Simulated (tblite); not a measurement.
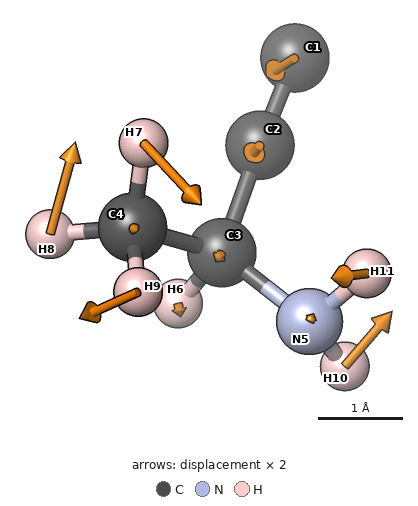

This is a relaxation of C4H6N (multiplicity 2). The starting structure is drawn; orange arrows show the displacements, 2 times their true length. The two geometries are superimposed by the best rigid fit.

The picture is a ball-and-stick view, seen at a tilt.

Level of theory: GFN2-xTB geometry optimisation, gas phase in tblite. 

Question: Which element moves most?

Answer: Hydrogen: up to 0.64 Å, against 0.37 Å for carbon.

Question: Describe the change and its energy.

Answer: Over 62 geometry steps the energy falls by 29.2 kJ/mol. The largest move after the best rigid fit is that of H7, 0.64 Å. By element the largest moves are H 0.64 Å, C 0.37 Å, N 0.06 Å. Some distances before and after: C4–H9 1.129 → 1.088 Å, N5–H10 1.048 → 1.012 Å, C3–H6 1.121 → 1.098 Å, C2–C3 1.466 → 1.489 Å. Bond angles that change, for instance: C4–C3–H6 104.3° → 110.4°, C2–C3–H6 112.0° → 106.8°, C3–N5–H10 108.5° → 113.0°. Among other motions, groups turn about C3–C4 by about 35°, C3–N5 by about 25°.

Cost: the GFN2-xTB geometry optimisation behind this (11 atoms in its input) took 0.17 s (wall time) on one thread of Arm Neoverse V2, with a peak memory of 0.18 GiB. The host was shared with other jobs.
